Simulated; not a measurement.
# Run report: C$_{3}$H$_{10}$Si, single-point calculation

System: C$_{3}$H$_{10}$Si, SMILES C[SiH](C)C.
Method: CCSD/LANL2DZ, RHF, core potentials LANL2DZ.

A bond length was changed on purpose from its optimised value.

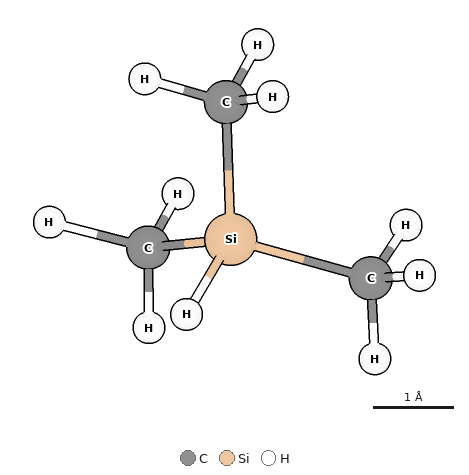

**Figure 1.** The structure (ball-and-stick view, seen at a tilt). Bond lengths as drawn: C–H 1.09 to 1.31 Å, C–Si 1.87 Å and H–Si 1.49 Å.

Input file:
```yaml
crystal:
  periodic: [false, false, false]
  atoms:
    - {symbol: C, position_ang: [-0.918979, 0.879375, -1.109462]}
    - {symbol: Si, position_ang: [-0.300979, -0.217825, 0.277838]}
    - {symbol: C, position_ang: [1.277221, 0.480875, 1.006738]}
    - {symbol: C, position_ang: [-0.013479, -1.959925, -0.348662]}
    - {symbol: H, position_ang: [-1.850279, 0.493975, -1.531962]}
    - {symbol: H, position_ang: [-1.145900, 2.098700, -0.683100]}
    - {symbol: H, position_ang: [-0.183779, 0.938075, -1.916962]}
    - {symbol: H, position_ang: [-1.341679, -0.262525, 1.349338]}
    - {symbol: H, position_ang: [2.066821, 0.530275, 0.251738]}
    - {symbol: H, position_ang: [1.639621, -0.139725, 1.830138]}
    - {symbol: H, position_ang: [1.119621, 1.490875, 1.393238]}
    - {symbol: H, position_ang: [-0.930979, -2.387225, -0.760862]}
    - {symbol: H, position_ang: [0.744721, -1.970525, -1.136762]}
    - {symbol: H, position_ang: [0.329721, -2.616325, 0.454938]}
basis:
  gaussian:
    orbitals: LANL2DZ.json
correlation:
  method: ccsd
```

Hardware: 1 thread of Arm Neoverse V1, 24 GiB of memory available, shared host.

Run as:
```bash
dft run molecule.yaml --threads 1 --pin off --max-ram 2610MiB --events-out events.jsonl --progress --plain --runs-dir runs
```

What the program printed:
```
Functional definition: HF
  name "HF"
  exchange = exact_x
  correlation = 0
695 factors; integrals over basis functions are off by at most 5.8e-4 eV
mean field evaluation 1: about -3348.3771 eV, gradient 2.9e1 eV
mean field evaluation 2: about -3348.3541 eV, gradient 2.9e1 eV
mean field evaluation 4: about -3350.7576 eV, gradient 2.4e0 eV
mean field evaluation 8: about -3350.7771 eV, gradient 2.8e-2 eV
mean field evaluation 16: about -3350.8047 eV, gradient 2.2e-1 eV
mean field -3350.77709445 eV, -123.1387869828 hartree, gradient 2.1e-6 eV, S^2 0.000000; 0 other end points of the search recorded, 0 dependent functions left out
3 core orbitals not correlated: weight in the atoms' cores, before any rotation towards them, 1.000 or more for the frozen orbitals, at most 0.000 for the correlated occupied ones
reference -3350.77709445 eV, -123.1387869828 hartree; 13, 13 occupied and 39, 39 virtual orbitals, 695 factors
second order -8.77999359 eV of doubles, -0.00000000 eV of singles
cycle   1  -9.81826018 eV  change    -1.0e0 eV  update   7.6e-2
cycle   2  -10.27795021 eV  change   -4.6e-1 eV  update   2.8e-2
cycle   3  -10.31973621 eV  change   -4.2e-2 eV  update   6.2e-3
cycle   4  -10.32310938 eV  change   -3.4e-3 eV  update   1.8e-3
cycle   5  -10.32364146 eV  change   -5.3e-4 eV  update   4.8e-4
cycle   6  -10.32378399 eV  change   -1.4e-4 eV  update   1.2e-4
cycle   7  -10.32381844 eV  change   -3.4e-5 eV  update   3.4e-5
cycle   8  -10.32382423 eV  change   -5.8e-6 eV  update   9.9e-6
Total energy: -3361.10091868 eV, -123.5181805254 hartree
```

Summary:

```csv
quantity,value
outcome,converged
total energy,−123.518181 hartree
SCF energy,−123.138787 hartree
MP2 energy,−123.461446 hartree
CCSD energy,−123.518181 hartree
correlation energy,−0.379394 hartree
basis functions,55
T1 diagnostic,0.005
SCF solution under orbital rotations,stable
wall time,1.3 s
peak memory,0.13 GiB
```
